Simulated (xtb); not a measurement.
# Frequency calculation of C2H5OSi

- system: C2H5OSi, multiplicity 2
- method: GFN1-xTB (xtb 6.7.1)

The geometry was optimised with GFN1-xTB.

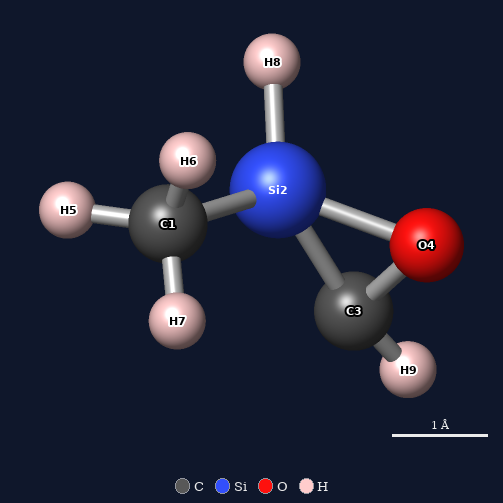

Fig. 1: The structure (ball-and-stick view, seen at a tilt; atoms are numbered from 1 in the order of the input). Bond lengths as drawn: C–H 1.08 to 1.10 Å, C–O 1.47 Å, C–Si 1.77 to 1.89 Å, H–Si 1.44 Å and O–Si 1.67 Å.

### Input file (geom.xyz)
```
9
start
C     -0.74347100     1.18283100    -0.21757900
Si     0.64322400    -0.08878000     0.00157000
C      0.37405700    -1.83769700    -0.08134200
O      0.47633900    -1.20536600     1.23826700
H     -0.72145300     1.68353900    -1.19017700
H     -0.67260600     1.98018200     0.53098800
H     -1.74268100     0.74758400    -0.11043500
H      1.97391100     0.45144300    -0.08384800
H      0.41269000    -2.91373500    -0.08744400
```

### File .CHRG
```
0
```

### File .UHF
```
1
```

### File xcontrol
```
$hess
   step=0.002
$end
```

Machine: 1 thread of Intel Xeon @ 2.70GHz, 189 GiB of memory available, shared host.

Command:
```bash
xtb geom.xyz -I xcontrol --gfn 1 --hess > out.txt
```

### What the program printed
```
* xtb version 6.7.1
   ID    Z sym.   atoms
    1    6 C      1, 3
    2   14 Si     2
    3    8 O      4
    4    1 H      5-9

           -------------------------------------------------
          |                Calculation Setup                |
           -------------------------------------------------

          program call               : xtb geom.xyz -I xcontrol --gfn 1 --hess
          coordinate file            : geom.xyz
          omp threads                :                     1

           -------------------------------------------------
          |                 G F N 1 - x T B                 |
           -------------------------------------------------

      * Hamiltonian:
        H0-scaling (s, p, d)           1.850000    2.250000    2.000000
        zeta-weighting                 0.000000
      * Dispersion:
        s8                             2.400000
        a1                             0.630000
        a2                             5.000000
        s9                             0.000000
      * Repulsion:
        kExp                           1.500000
        rExp                           1.000000
      * Coulomb:
        alpha                          2.000000
        third order                    atomic
        anisotropic                    false
      * Halogen bond correction:
        rad-scale                      1.300000
        damping                        0.440000

          ...................................................
          :                      SETUP                      :
          :.................................................:
          :  # basis functions                  32          :
          :  # atomic orbitals                  31          :
          :  # shells                           19          :
          :  # electrons                        23          :
          :  # halogen bonds                     0          :
          :  max. iterations                   250          :
          :  Hamiltonian                  GFN1-xTB          :
          :  restarted?                      false          :
          :  GBSA solvation                  false          :
          :  PC potential                    false          :
          :  electronic temp.          300.0000000     K    :
          :  accuracy                    1.0000000          :
          :  -> integral cutoff          0.2500000E+02      :
          :  -> integral neglect         0.1000000E-07      :
          :  -> SCF convergence          0.1000000E-05 Eh   :
          :  -> wf. convergence          0.2000000E-04 e    :
          :  Broyden damping             0.4000000          :
          :  net charge                          0          :
          :  unpaired electrons                  1          :
          ...................................................

 iter      E             dE          RMSdq      gap      omega  full diag
   1    -13.5109707 -0.135110E+02  0.790E+00    3.26       0.0  T
   2    -13.5340656 -0.230949E-01  0.477E+00    3.61       1.0  T
   3    -13.5332818  0.783845E-03  0.774E-01    3.55       1.0  T
   4    -13.5351803 -0.189855E-02  0.139E-01    3.58       1.0  T
   5    -13.5352226 -0.423143E-04  0.395E-02    3.59       1.0  T
   6    -13.5352385 -0.159052E-04  0.186E-02    3.57       1.8  T
   7    -13.5352398 -0.125615E-05  0.564E-03    3.58       5.9  T
   8    -13.5352401 -0.352805E-06  0.958E-04    3.58      34.8  T
   9    -13.5352401 -0.104727E-07  0.739E-05    3.58     451.1  T
  10    -13.5352401 -0.280913E-10  0.264E-05    3.58    1262.7  T

   *** convergence criteria satisfied after 10 iterations ***

         #    Occupation            Energy/Eh            Energy/eV
      -------------------------------------------------------------
         1        2.0000           -0.7533005             -20.4983
       ...           ...                  ...                  ...
         6        2.0000           -0.5341977             -14.5363
         7        2.0000           -0.5159899             -14.0408
         8        2.0000           -0.5142570             -13.9936
         9        2.0000           -0.5012806             -13.6405
        10        2.0000           -0.4497444             -12.2382
        11        2.0000           -0.4270531             -11.6207
        12        1.0000           -0.3372844              -9.1780 (HOMO)
        13                         -0.2057274              -5.5981 (LUMO)
        14                         -0.1661109              -4.5201
        15                         -0.1190537              -3.2396
        16                         -0.1006516              -2.7389
        17                         -0.0832210              -2.2646
       ...                                ...                  ...
        31                          1.6329884              44.4359
      -------------------------------------------------------------
                  HL-Gap            0.1315570 Eh            3.5798 eV
             Fermi-level           -0.3268373 Eh           -8.8937 eV

 SCC (total)                   0 d,  0 h,  0 min,  0.008 sec
 SCC setup                      ...        0 min,  0.000 sec (  1.458%)
 Dispersion                     ...        0 min,  0.000 sec (  0.559%)
 classical contributions        ...        0 min,  0.000 sec (  0.229%)
 integral evaluation            ...        0 min,  0.002 sec ( 28.359%)
 iterations                     ...        0 min,  0.002 sec ( 25.258%)
 molecular gradient             ...        0 min,  0.003 sec ( 41.832%)
 printout                       ...        0 min,  0.000 sec (  2.201%)

         :::::::::::::::::::::::::::::::::::::::::::::::::::::
         ::                     SUMMARY                     ::
         :::::::::::::::::::::::::::::::::::::::::::::::::::::
         :: total energy             -13.406042825960 Eh    ::
         :: gradient norm              0.000060275200 Eh/a0 ::
         :: HOMO-LUMO gap              3.579849081821 eV    ::
         ::.................................................::
         :: SCC energy               -13.535240149375 Eh    ::
         :: -> electrostatic           0.034391604443 Eh    ::
         :: repulsion energy           0.131617767866 Eh    ::
         :: dispersion energy         -0.002420444451 Eh    ::
         :: halogen bond corr.         0.000000000000 Eh    ::
         :: add. restraining           0.000000000000 Eh    ::
         :: total charge               0.000000000000 e     ::
         :::::::::::::::::::::::::::::::::::::::::::::::::::::

           -------------------------------------------------
          |                Numerical Hessian                |
           -------------------------------------------------
step length          :   0.00200
SCC accuracy         :   0.30000
Hessian scale factor :   1.00000
frozen atoms in %    :   0.00000    0
RMS gradient         :   0.00006
estimated CPU  time      0.01 min

writing file <hessian>.

 projected vibrational frequencies (cm⁻¹)
eigval :       -0.00    -0.00    -0.00    -0.00     0.00     0.00
eigval :      108.08   176.16   205.84   254.99   496.73   612.71
eigval :      664.29   688.98   702.93   792.99   842.40  1092.61
eigval :     1118.15  1328.18  1433.56  1443.19  2267.96  2969.12
eigval :     2998.05  3011.70  3160.63
           -------------------------------------------------
          |                Property Printout                |
           -------------------------------------------------

    * Orbital Energies and Occupations

         #    Occupation            Energy/Eh            Energy/eV
      -------------------------------------------------------------
         1        2.0000           -0.7533002             -20.4983
         2        2.0000           -0.6309690             -17.1695
         3        2.0000           -0.6118948             -16.6505
         4        2.0000           -0.5942809             -16.1712
         5        2.0000           -0.5458441             -14.8532
         6        2.0000           -0.5341976             -14.5363
         7        2.0000           -0.5159898             -14.0408
         8        2.0000           -0.5142570             -13.9936
         9        2.0000           -0.5012805             -13.6405
        10        2.0000           -0.4497444             -12.2382
        11        2.0000           -0.4270532             -11.6207
        12        1.0000           -0.3372845              -9.1780 (HOMO)
        13                         -0.2057276              -5.5981 (LUMO)
        14                         -0.1661110              -4.5201
        15                         -0.1190538              -3.2396
        16                         -0.1006516              -2.7389
        17                         -0.0832210              -2.2646
        18                         -0.0648614              -1.7650
        19                         -0.0416713              -1.1339
        20                         -0.0390303              -1.0621
        21                         -0.0019400              -0.0528
        22                          0.0443224               1.2061
        23                          0.0473596               1.2887
       ...                                ...                  ...
        31                          1.6329882              44.4359
      -------------------------------------------------------------
                  HL-Gap            0.1315569 Eh            3.5798 eV
             Fermi-level           -0.3268374 Eh           -8.8937 eV

  Mulliken/CM5 charges         n(s)   n(p)   n(d)
     1C    -0.17158 -0.27937   1.006  3.166  0.000
     2Si    0.36440  0.17556   1.184  1.616  0.835
     3C     0.07663  0.09175   1.110  2.814  0.000
     4O    -0.41624 -0.44999   1.707  4.709  0.000
     5H     0.04155  0.09492   0.958  0.000  0.000
     6H     0.05613  0.10991   0.944  0.000  0.000
     7H     0.05487  0.10879   0.945  0.000  0.000
     8H    -0.03830  0.05518   1.038  0.000  0.000
     9H     0.03255  0.09326   0.967  0.000  0.000

Wiberg/Mayer (AO) data.
largest (>0.10) Wiberg bond orders for each atom

 ---------------------------------------------------------------------------
     #   Z sym  total        # sym  WBO       # sym  WBO       # sym  WBO
 ---------------------------------------------------------------------------
     1   6 C    3.966 --     2 Si   1.047     5 H    0.950     7 H    0.943
                             6 H    0.939
     2  14 Si   4.559 --     4 O    1.235     3 C    1.197     1 C    1.047
                             8 H    0.919
     3   6 C    3.240 --     2 Si   1.197     4 O    1.003     9 H    0.977
     4   8 O    2.281 --     2 Si   1.235     3 C    1.003
     5   1 H    1.001 --     1 C    0.950
     6   1 H    0.998 --     1 C    0.939
     7   1 H    0.999 --     1 C    0.943
     8   1 H    0.996 --     2 Si   0.919
     9   1 H    1.016 --     3 C    0.977
 ---------------------------------------------------------------------------

Topologies differ in total number of bonds
Writing topology from bond orders to xtbtopo.mol

 dipole moment from electron density (au)
     X       Y       Z
  -0.1177   0.7920  -0.8078  total (Debye):    2.891

           -------------------------------------------------
          |               Frequency Printout                |
           -------------------------------------------------
 projected vibrational frequencies (cm⁻¹)
eigval :       -0.00    -0.00    -0.00    -0.00     0.00     0.00
eigval :      108.08   176.16   205.84   254.99   496.73   612.71
eigval :      664.29   688.98   702.93   792.99   842.40  1092.61
eigval :     1118.15  1328.18  1433.56  1443.19  2267.96  2969.12
eigval :     2998.05  3011.70  3160.63
 reduced masses (amu)
   1: 12.20   2: 18.20   3: 10.26   4: 13.76   5: 18.18   6: 17.54   7:  2.45   8: 13.51
   9: 15.20  10:  2.61  11:  5.92  12:  7.63  13:  7.54  14: 10.60  15:  9.28  16:  2.82
  17: 15.47  18: 10.29  19: 10.78  20:  3.00  21:  1.57  22:  1.56  23:  1.89  24:  1.36
Molecule has no symmetry elements
It seems to be the C1 point group
  25:  1.93  26:  1.94  27:  1.94
 IR intensities (km·mol⁻¹)
   1:  3.03   2:  0.39   3:  0.26   4:  3.80   5:  0.48   6:  0.04   7:  0.40   8:  5.58
   9: 21.36  10: 34.66  11: 54.59  12: 23.90  13:126.29  14:156.49  15: 84.93  16:144.77
  17:250.33  18:166.83  19: 56.55  20: 50.60  21:  4.42  22:  3.63  23:188.52  24:  2.40
  25: 10.34  26: 13.65  27: 13.52
 Raman intensities (Ä⁴*amu⁻¹)
   1:  0.00   2:  0.00   3:  0.00   4:  0.00   5:  0.00   6:  0.00   7:  0.00   8:  0.00
   9:  0.00  10:  0.00  11:  0.00  12:  0.00  13:  0.00  14:  0.00  15:  0.00  16:  0.00
  17:  0.00  18:  0.00  19:  0.00  20:  0.00  21:  0.00  22:  0.00  23:  0.00  24:  0.00
  25:  0.00  26:  0.00  27:  0.00
 output can be read by thermo (or use thermo option).
 writing <g98.out> molden fake output.
 recommended (thermochemical) frequency scaling factor: 1.0
           -------------------------------------------------
          |             Thermodynamic Functions             |
           -------------------------------------------------

c1  symmetry found (for desy threshold:  0.10E+00) used in thermo

          ...................................................
          :                      SETUP                      :
          :.................................................:
          :  # frequencies                          21      :
          :  # imaginary freq.                       0      :
          :  linear?                             false      :
          :  only rotor calc.                    false      :
          :  symmetry                               c1      :
          :  rotational number                       1      :
          :  scaling factor                  1.0000000      :
          :  rotor cutoff                   50.0000000 cm⁻¹ :
          :  imag. cutoff                  -20.0000000 cm⁻¹ :
          :.................................................:

    mode    ω/cm⁻¹     T·S(HO)/kcal·mol⁻¹    T·S(FR)/kcal·mol⁻¹   T·S(vib)
   ------------------------------------------------------------------------
       1    108.08    -0.98485 ( 95.62%)    -0.82770 (  4.38%)    -0.97796
       2    176.16    -0.70623 ( 99.36%)    -0.68316 (  0.64%)    -0.70608
       3    205.84    -0.62023 ( 99.65%)    -0.63708 (  0.35%)    -0.62029
       4    254.99    -0.50562 ( 99.85%)    -0.57370 (  0.15%)    -0.50572
   ------------------------------------------------------------------------

   temp. (K)  partition function   enthalpy   heat capacity  entropy
                                   cal/mol     cal/K/mol   cal/K/mol   J/K/mol
 298.15  VIB   13.2                 2073.873     14.307     12.059
         ROT  0.532E+05              888.752      2.981     24.604
         INT  0.701E+06             2962.626     17.288     36.664
         TR   0.605E+27             1481.254      4.968     38.768
         TOT                        4443.8796    22.2563    75.4320   315.6074

       T/K    H(0)-H(T)+PV         H(T)/Eh          T*S/Eh         G(T)/Eh
   ------------------------------------------------------------------------
    298.15    0.708177E-02    0.671553E-01    0.358402E-01    0.313152E-01
   ------------------------------------------------------------------------

         :::::::::::::::::::::::::::::::::::::::::::::::::::::
         ::                  THERMODYNAMIC                  ::
         :::::::::::::::::::::::::::::::::::::::::::::::::::::
         :: total free energy         -13.374727656598 Eh   ::
         ::.................................................::
         :: total energy              -13.406042825965 Eh   ::
         :: zero point energy           0.060073560436 Eh   ::
         :: G(RRHO) w/o ZPVE           -0.028758391069 Eh   ::
         :: G(RRHO) contrib.            0.031315169367 Eh   ::
         :::::::::::::::::::::::::::::::::::::::::::::::::::::

           -------------------------------------------------
          | TOTAL ENERGY              -13.406042825965 Eh   |
          | TOTAL ENTHALPY            -13.338887492664 Eh   |
          | TOTAL FREE ENERGY         -13.374727656598 Eh   |
          | GRADIENT NORM               0.000060366204 Eh/α |
          | HOMO-LUMO GAP               3.579846612384 eV   |
           -------------------------------------------------

------------------------------------------------------------------------
------------------------------------------------------------------------
 total:
 *  cpu-time:     0 d,  0 h,  0 min,  0.556 sec
 * ratio c/w:     1.000 speedup
 SCF:
 *  cpu-time:     0 d,  0 h,  0 min,  0.008 sec
 * ratio c/w:     1.000 speedup
 analytical hessian:
 *  cpu-time:     0 d,  0 h,  0 min,  0.533 sec
 * ratio c/w:     1.000 speedup
```

### File vibspectrum
```
$vibrational spectrum
#  mode     symmetry     wave number   IR intensity    selection rules
#                         cm**(-1)      (km*mol⁻¹)        IR
     1                      -0.00         0.00000          -
     2                      -0.00         0.00000          -
     3                      -0.00         0.00000          -
     4                      -0.00         0.00000          -
     5                       0.00         0.00000          -
     6                       0.00         0.00000          -
     7        a            108.08         0.40137         YES
     8        a            176.16         5.57721         YES
     9        a            205.84        21.36104         YES
    10        a            254.99        34.65718         YES
    11        a            496.73        54.59037         YES
    12        a            612.71        23.89584         YES
    13        a            664.29       126.29466         YES
    14        a            688.98       156.49246         YES
    15        a            702.93        84.93182         YES
    16        a            792.99       144.77036         YES
    17        a            842.40       250.33284         YES
    18        a           1092.61       166.82929         YES
    19        a           1118.15        56.55071         YES
    20        a           1328.18        50.60413         YES
    21        a           1433.56         4.42165         YES
    22        a           1443.19         3.62559         YES
    23        a           2267.96       188.51524         YES
    24        a           2969.12         2.40382         YES
    25        a           2998.05        10.33601         YES
    26        a           3011.70        13.65215         YES
    27        a           3160.63        13.51526         YES
$end
```

### Standard error
```
normal termination of xtb
```

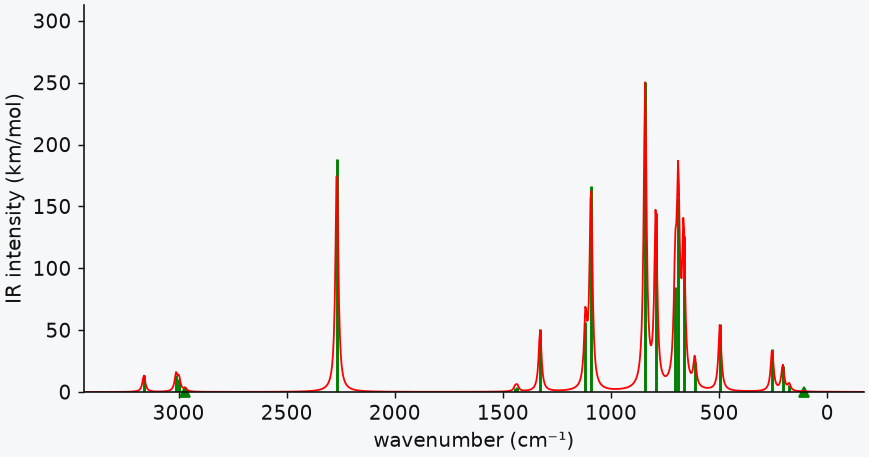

Fig. 2: Harmonic infrared spectrum, unscaled: sticks (degenerate modes added up, dark ones marked on the axis) with a Lorentzian envelope of 16 cm⁻¹ full width, scaled to the tallest stick. 21 modes from 108 to 3161 cm⁻¹, none imaginary. The strongest line is at 842 cm⁻¹ (250 km/mol).

### Summary

| quantity | value |
| --- | --- |
| outcome | converged |
| electrons treated | 23 |
| total energy | −13.406043 hartree |
| dispersion energy | −0.002420 hartree |
| basis functions | 32 |
| zero-point energy | 0.060074 hartree |
| dipole moment | 2.89 D |
| wavenumbers, lowest and highest | 108 and 3161 cm⁻¹ |
| wall time | 0.59 s |
| peak memory | 0.072 GiB |

Settings chosen away from the usual ones: method = gfn1-xtb; task = frequencies; x = {"hess_step": 0.002}; geo = {"prev": "A"}. The record of the run, not the program, notes: no spin polarisation: high-spin states lie too high.
